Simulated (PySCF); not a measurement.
# BP2H5: spin–spin coupling calculation

BP2H5, SMILES PBP, computed with PBE0/6-311+G(2d,p) indirect spin-spin coupling, non-relativistic, IEF-PCM dichloromethane (PySCF 2.14.0).

The geometry comes from this level: GFN2-xTB. It belongs to a series of runs on one base structure; here: solvent dichloromethane; PBE0/6-311+G(2d,p); guess huckel. Figures and captions count atoms from 1; the log counts them from 0 in places.

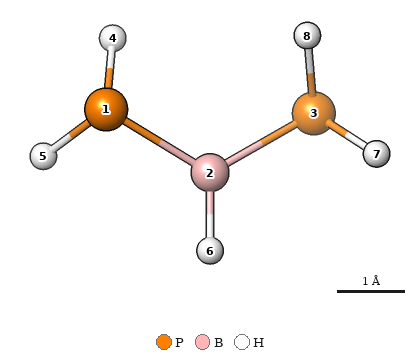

*The structure as given in the input (ball-and-stick view, seen on its broad side; atoms are numbered from 1 in the order of the input).*

Bond lengths as drawn: B–H 1.17 Å, B–P 1.87 Å and H–P 1.38 Å.

**The input**
```
{"job": {"kind": "j", "xc": "PBE0", "basis": "6-311+G(2d,p)", "solvent": "dichloromethane", "scf": {"guess": "huckel"}}, "charge": 0, "multiplicity": 1}
P     -1.573265     0.346888     0.336619
B      0.054613    -0.567831     0.321584
P      1.533305     0.105329    -0.599701
H     -1.558180     0.922574    -0.920176
H     -2.448085    -0.672383     0.016650
H      0.150282    -1.582009     0.899718
H      2.513729    -0.008073     0.365909
H      1.336659     1.464917    -0.445169
```

The first line tells a small driver script what to run in PySCF; the rest is the geometry in Å.

Machine: 1 CPU thread, shared host.

Launched with:
```bash
OMP_NUM_THREADS=1 python <driver script> task.json out
```

**Log**
```
final grid: 61920 points
cycle   1  E = -709.5550056531  dE = -2.177e-01  |g| = 1.508e+00  |ddm| = 2.780e+00
cycle   2  E = -709.2461945586  dE =  3.088e-01  |g| = 1.530e+00  |ddm| = 3.330e+00
cycle   3  E = -710.2602483723  dE = -1.014e+00  |g| = 1.570e-01  |ddm| = 2.683e+00
cycle   4  E = -710.2689340338  dE = -8.686e-03  |g| = 3.620e-02  |ddm| = 2.160e-01
cycle   5  E = -710.2692580676  dE = -3.240e-04  |g| = 4.515e-03  |ddm| = 4.719e-02
cycle   6  E = -710.2692674960  dE = -9.428e-06  |g| = 1.853e-03  |ddm| = 1.047e-02
cycle   7  E = -710.2692687738  dE = -1.278e-06  |g| = 5.239e-04  |ddm| = 2.719e-03
cycle   8  E = -710.2692688849  dE = -1.111e-07  |g| = 1.053e-04  |ddm| = 1.037e-03
cycle   9  E = -710.2692688880  dE = -3.108e-09  |g| = 2.579e-05  |ddm| = 1.380e-04
cycle  10  E = -710.2692688881  dE = -1.785e-10  |g| = 4.598e-06  |ddm| = 3.063e-05
converged SCF energy = -710.2692688881

Indirect spin-spin couplings (Hz)
  i      j    bonds     total        FC       PSO       DSO        SD
  0 P    1 B    1     26.846    41.504   -14.818     0.157     0.002
  0 P    2 P    2    -14.209   -12.339    -1.846    -0.056     0.031
  0 P    3 H    1    206.928   201.003     6.788     0.315    -1.178
  0 P    4 H    1    207.755   201.761     6.809     0.271    -1.086
  0 P    5 H    2      6.799    10.366    -2.866    -0.285    -0.416
  0 P    6 H    3      0.672     1.111     0.034    -0.449    -0.024
  0 P    7 H    3     29.602    30.031    -0.315     0.109    -0.223
  1 B    2 P    1     26.625    41.277   -14.814     0.157     0.005
  1 B    3 H    2     -4.604    -3.988    -0.446    -0.188     0.018
  1 B    4 H    2     -4.673    -4.178    -0.336    -0.200     0.040
  1 B    5 H    1    123.066   123.802    -1.695     0.777     0.181
  1 B    6 H    2     -4.694    -4.199    -0.337    -0.198     0.040
  1 B    7 H    2     -4.612    -3.998    -0.445    -0.187     0.018
  2 P    3 H    3     29.582    30.012    -0.315     0.109    -0.224
  2 P    4 H    3      0.641     1.080     0.033    -0.449    -0.023
  2 P    5 H    2      6.780    10.348    -2.867    -0.285    -0.416
  2 P    6 H    1    207.501   201.502     6.815     0.271    -1.086
  2 P    7 H    1    206.691   200.763     6.791     0.315    -1.177
  3 H    4 H    2     -5.946    -5.761     1.191    -1.479     0.104
  3 H    5 H    3      8.573     9.304     1.231    -1.960    -0.002
  3 H    6 H    4      2.690     3.216     0.929    -1.460     0.006
  3 H    7 H    4      0.908     0.454    -0.691     1.116     0.029
  4 H    5 H    3      3.802     3.751     0.091    -0.101     0.062
  4 H    6 H    4     -0.988    -0.486     0.924    -1.424    -0.002
  4 H    7 H    4      2.699     3.225     0.929    -1.460     0.006
  5 H    6 H    3      3.821     3.768     0.088    -0.097     0.062
  5 H    7 H    3      8.546     9.276     1.230    -1.959    -0.002
  6 H    7 H    2     -5.960    -5.776     1.191    -1.479     0.104
```

**Key numbers**

| quantity | value |
| --- | --- |
| outcome | converged |
| total energy | −710.269269 hartree |
| HOMO | −7.36 eV |
| LUMO | −1.66 eV |
| dipole moment | 0.18 D |
| wall time | 13 s |
| peak memory | 0.56 GiB |

**Remarks**

Settings chosen away from the usual ones: solvent dichloromethane; PBE0/6-311+G(2d,p); guess huckel.

Hardware: one thread of Arm Neoverse V1. The machine was shared with other jobs.
